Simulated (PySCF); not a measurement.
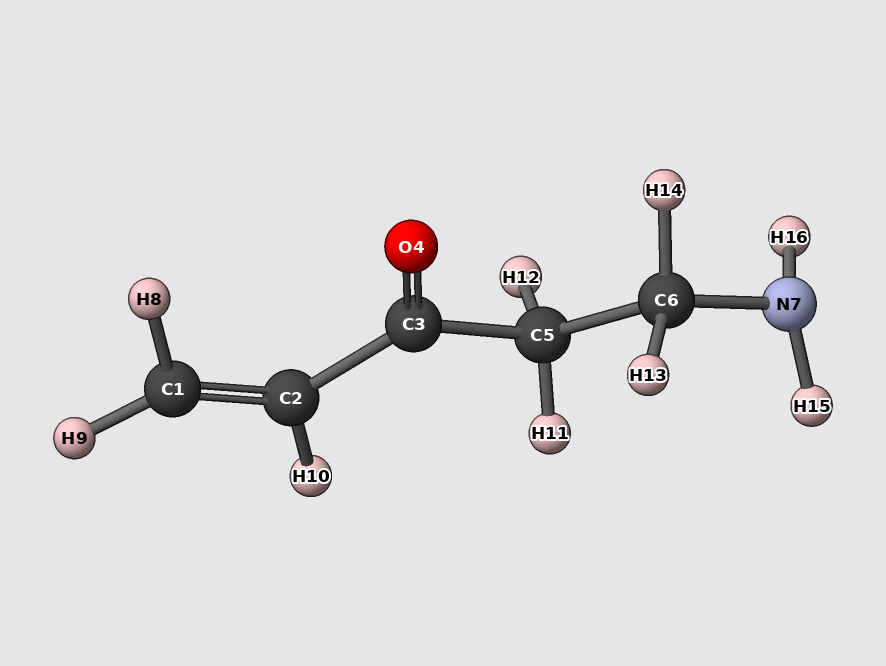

The questions are on isotropic NMR shieldings of the H atoms. Geometry: a frame of a GFN2-xTB molecular-dynamics simulation, not a minimum. Level of theory: GIAO PBE0/pcSseg-1 NMR shielding, non-relativistic, gas phase (PySCF 2.14.0).

### Which H atom is the most shielded (lowest chemical shift)?

H16 (31.79 ppm).

### Which H atom is the least shielded (highest chemical shift)?

H8 (23.67 ppm).

### How wide is the range of H shifts?

8.12 ppm.

List the isotropic NMR shieldings of the H atoms.

```tsv
atom	σ (ppm)
H8	23.67
H9	24.90
H10	24.99
H11	30.80
H12	28.46
H13	27.58
H14	26.34
H15	29.55
H16	31.79
```

Timing: the PBE0/pcSseg-1 NMR shielding run behind this (16 atoms in its input) needed 48 s of wall time on one thread (processor not recorded).
